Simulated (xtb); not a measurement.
Energy and gradient calculation of MoN₂H₂ClF

- system: MoN₂H₂ClF, multiplicity 3, SMILES [NH]=[Mo](=[NH])([F])[Cl]
- method: GFN1-xTB (xtb 6.7.1)

The geometry is that of the parent species in another charge or spin state. The geometry comes from this level: PBE0-D4/def2-TZVP.

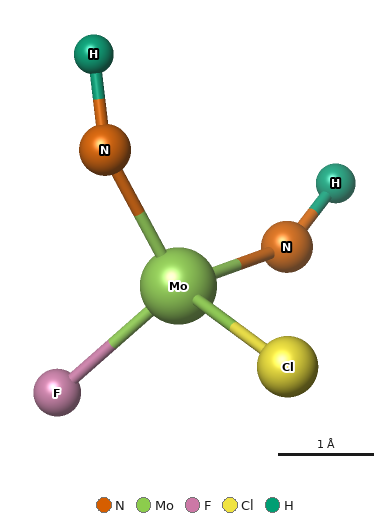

Fig. 1: The structure (ball-and-stick view, seen at a tilt). Sticks mark near contacts. Bond lengths as drawn: Cl–Mo 2.27 Å, F–Mo 1.86 Å, H–N 1.01 Å and Mo–N 1.71 Å.

The input (geom.xyz)
```
7
ClFH2MoN2
N     -1.135500     0.439800     0.806500
Mo    -0.133800    -0.011500    -0.507300
N      1.306600    -0.698100     0.115100
F     -1.016800    -1.293100    -1.517200
Cl     0.438700     1.887600    -1.610800
H     -1.323000     0.560300     1.793600
H      1.925100    -0.953100     0.874400
```

Command:
```bash
xtb geom.xyz --grad --json --gfn1 --uhf 2 -P 1 > geom.out 2> xtb.err
```

The program's output
```
* xtb version 6.7.1
   ID    Z sym.   atoms
    1    7 N      1, 3
    2   42 Mo     2
    3    9 F      4
    4   17 Cl     5
    5    1 H      6, 7

           -------------------------------------------------
          |                Calculation Setup                |
           -------------------------------------------------

          program call               : xtb geom.xyz --grad --json --gfn1 --uhf 2 -P 1
          coordinate file            : geom.xyz
          omp threads                :                     1

########################################################################
[WARNING] Please study the warnings concerning your input carefully
-1- prog_main_parseArguments: The use of '--gfn1' is discouraged, please use '--gfn 1' next time
########################################################################

           -------------------------------------------------
          |                 G F N 1 - x T B                 |
           -------------------------------------------------

      * Hamiltonian:
        H0-scaling (s, p, d)           1.850000    2.250000    2.000000
        zeta-weighting                 0.000000
      * Dispersion:
        s8                             2.400000
        a1                             0.630000
        a2                             5.000000
        s9                             0.000000
      * Repulsion:
        kExp                           1.500000
        rExp                           1.000000
      * Coulomb:
        alpha                          2.000000
        third order                    atomic
        anisotropic                    false
      * Halogen bond correction:
        rad-scale                      1.300000
        damping                        0.440000

          ...................................................
          :                      SETUP                      :
          :.................................................:
          :  # basis functions                  36          :
          :  # atomic orbitals                  34          :
          :  # shells                           16          :
          :  # electrons                        32          :
          :  # halogen bonds                     2          :
          :  max. iterations                   250          :
          :  Hamiltonian                  GFN1-xTB          :
          :  restarted?                      false          :
          :  GBSA solvation                  false          :
          :  PC potential                    false          :
          :  electronic temp.          300.0000000     K    :
          :  accuracy                    1.0000000          :
          :  -> integral cutoff          0.2500000E+02      :
          :  -> integral neglect         0.1000000E-07      :
          :  -> SCF convergence          0.1000000E-05 Eh   :
          :  -> wf. convergence          0.2000000E-04 e    :
          :  Broyden damping             0.4000000          :
          :  net charge                          0          :
          :  unpaired electrons                  2          :
          ...................................................

 iter      E             dE          RMSdq      gap      omega  full diag
   1    -18.9452475 -0.189452E+02  0.778E+00    0.94       0.0  T
   2    -19.0097755 -0.645279E-01  0.517E+00    0.57       1.0  T
   3    -19.0275912 -0.178157E-01  0.278E+00    0.71       1.0  T
   4    -19.0306027 -0.301153E-02  0.228E-01    0.66       1.0  T
   5    -19.0306640 -0.612889E-04  0.157E-01    0.66       1.0  T
   6    -19.0307322 -0.681987E-04  0.991E-02    0.66       1.0  T
   7    -19.0307792 -0.470297E-04  0.590E-02    0.66       1.0  T
   8    -19.0307842 -0.497134E-05  0.133E-02    0.66       2.8  T
   9    -19.0307844 -0.176577E-06  0.525E-03    0.66       7.2  T
  10    -19.0307844 -0.225545E-07  0.124E-04    0.66     305.1  T
  11    -19.0307844 -0.287343E-10  0.140E-05    0.66    2696.0  T

   *** convergence criteria satisfied after 11 iterations ***

         #    Occupation            Energy/Eh            Energy/eV
      -------------------------------------------------------------
         1        2.0000           -0.9348728             -25.4392
       ...           ...                  ...                  ...
        11        2.0000           -0.5032137             -13.6931
        12        2.0000           -0.5004395             -13.6177
        13        2.0000           -0.4777437             -13.0001
        14        1.9998           -0.4652811             -12.6609
        15        1.9979           -0.4627698             -12.5926
        16        1.0023           -0.4511306             -12.2759
        17        1.0000           -0.3045420              -8.2870 (HOMO)
        18        0.0000           -0.2801961              -7.6245 (LUMO)
        19                         -0.2579016              -7.0179
        20                         -0.2405349              -6.5453
        21                         -0.2310136              -6.2862
        22                         -0.1114906              -3.0338
       ...                                ...                  ...
        34                          0.5879055              15.9977
      -------------------------------------------------------------
                  HL-Gap            0.0243459 Eh            0.6625 eV
             Fermi-level           -0.3746432 Eh          -10.1946 eV

 transition dipole moment (au) for excitation:          16          17
     X       Y       Z
  -0.6908   0.3219   0.1955  total (au/Debye):    0.787   2.000
 dE (eV)             :    3.989
 oscillator strength :  0.85546E-01

 SCC (total)                   0 d,  0 h,  0 min,  0.009 sec
 SCC setup                      ...        0 min,  0.000 sec (  0.747%)
 Dispersion                     ...        0 min,  0.000 sec (  0.278%)
 classical contributions        ...        0 min,  0.000 sec (  0.214%)
 integral evaluation            ...        0 min,  0.002 sec ( 18.721%)
 iterations                     ...        0 min,  0.002 sec ( 24.670%)
 molecular gradient             ...        0 min,  0.003 sec ( 29.938%)
 printout                       ...        0 min,  0.002 sec ( 25.335%)

         :::::::::::::::::::::::::::::::::::::::::::::::::::::
         ::                     SUMMARY                     ::
         :::::::::::::::::::::::::::::::::::::::::::::::::::::
         :: total energy             -18.903646431930 Eh    ::
         :: gradient norm              0.094518860974 Eh/a0 ::
         :: HOMO-LUMO gap              0.662484899122 eV    ::
         ::.................................................::
         :: SCC energy               -19.030784401031 Eh    ::
         :: -> electrostatic           0.135019517753 Eh    ::
         :: repulsion energy           0.130001838957 Eh    ::
         :: dispersion energy         -0.002863869855 Eh    ::
         :: halogen bond corr.         0.000000000000 Eh    ::
         :: add. restraining           0.000000000000 Eh    ::
         :: total charge              -0.000000000000 e     ::
         :::::::::::::::::::::::::::::::::::::::::::::::::::::

           -------------------------------------------------
          |                Property Printout                |
           -------------------------------------------------

    * Orbital Energies and Occupations

         #    Occupation            Energy/Eh            Energy/eV
      -------------------------------------------------------------
         1        2.0000           -0.9348728             -25.4392
       ...           ...                  ...                  ...
         5        2.0000           -0.5693355             -15.4924
         6        2.0000           -0.5401263             -14.6976
         7        2.0000           -0.5211206             -14.1804
         8        2.0000           -0.5199938             -14.1498
         9        2.0000           -0.5195524             -14.1377
        10        2.0000           -0.5066405             -13.7864
        11        2.0000           -0.5032137             -13.6931
        12        2.0000           -0.5004395             -13.6177
        13        2.0000           -0.4777437             -13.0001
        14        1.9998           -0.4652811             -12.6609
        15        1.9979           -0.4627698             -12.5926
        16        1.0023           -0.4511306             -12.2759
        17        1.0000           -0.3045420              -8.2870 (HOMO)
        18        0.0000           -0.2801961              -7.6245 (LUMO)
        19                         -0.2579016              -7.0179
        20                         -0.2405349              -6.5453
        21                         -0.2310136              -6.2862
        22                         -0.1114906              -3.0338
        23                         -0.1044014              -2.8409
        24                         -0.0583604              -1.5881
        25                         -0.0582546              -1.5852
        26                         -0.0500666              -1.3624
        27                         -0.0342787              -0.9328
        28                         -0.0310225              -0.8442
       ...                                ...                  ...
        34                          0.5879055              15.9977
      -------------------------------------------------------------
                  HL-Gap            0.0243459 Eh            0.6625 eV
             Fermi-level           -0.3746432 Eh          -10.1946 eV

  Mulliken/CM5 charges         n(s)   n(p)   n(d)
     1N    -0.53239 -1.05030   1.576  3.956  0.000
     2Mo    1.23878  2.07755   0.579  0.970  3.212
     3N    -0.53231 -1.05011   1.576  3.956  0.000
     4F    -0.43131 -0.53424   1.795  5.636  0.000
     5Cl   -0.27005 -0.33813   1.877  5.394 -0.002
     6H     0.26365  0.44763   0.736  0.000  0.000
     7H     0.26363  0.44760   0.736  0.000  0.000

Wiberg/Mayer (AO) data.
largest (>0.10) Wiberg bond orders for each atom

 ---------------------------------------------------------------------------
     #   Z sym  total        # sym  WBO       # sym  WBO       # sym  WBO
 ---------------------------------------------------------------------------
     1   7 N    3.058 --     2 Mo   1.805     6 H    0.854     3 N    0.270
     2  42 Mo   5.724 --     1 N    1.805     3 N    1.805     5 Cl   1.083
                             4 F    0.892
     3   7 N    3.057 --     2 Mo   1.805     7 H    0.854     1 N    0.270
     4   9 F    1.022 --     2 Mo   0.892
     5  17 Cl   1.266 --     2 Mo   1.083
     6   1 H    0.936 --     1 N    0.854
     7   1 H    0.936 --     3 N    0.854
 ---------------------------------------------------------------------------

Topologies differ in total number of bonds
Writing topology from bond orders to xtbtopo.mol

 dipole moment from electron density (au)
     X       Y       Z
   0.4194  -0.0757   1.6075  total (Debye):    4.227

           -------------------------------------------------
          | TOTAL ENERGY              -18.903646431930 Eh   |
          | GRADIENT NORM               0.094518860974 Eh/α |
          | HOMO-LUMO GAP               0.662484899122 eV   |
           -------------------------------------------------

------------------------------------------------------------------------
------------------------------------------------------------------------
 total:
 *  cpu-time:     0 d,  0 h,  0 min,  0.015 sec
 * ratio c/w:     1.000 speedup
 SCF:
 *  cpu-time:     0 d,  0 h,  0 min,  0.009 sec
 * ratio c/w:     1.000 speedup
```

Standard error
```
normal termination of xtb
```

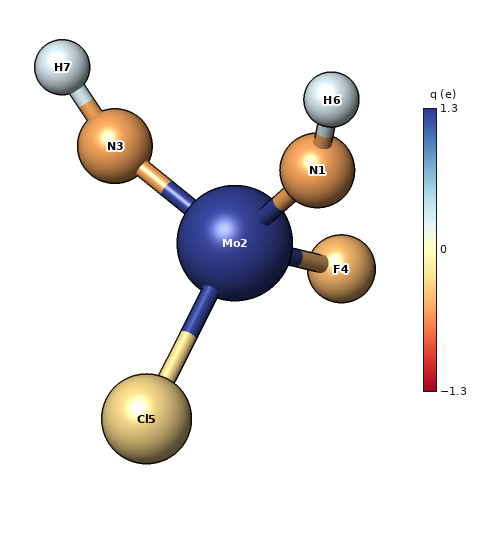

Fig. 2: Mulliken charges, as the colour of each atom (ball-and-stick view, seen at a tilt; atoms are numbered from 1 in the order of the input). By element: N −0.53, Mo +1.24, F −0.43, Cl −0.27 and H +0.26 e.

Summary

```csv
quantity,value
outcome,converged
electrons treated,32
total energy,−18.903646 hartree
dispersion energy,−0.002864 hartree
basis functions,36
largest force,2.928 eV/Å
dipole moment,4.23 D
hardware,"1 thread of Intel Xeon @ 2.90GHz (Ice Lake), 16 GiB of memory available, shared host"
peak memory,0.068 GiB
```
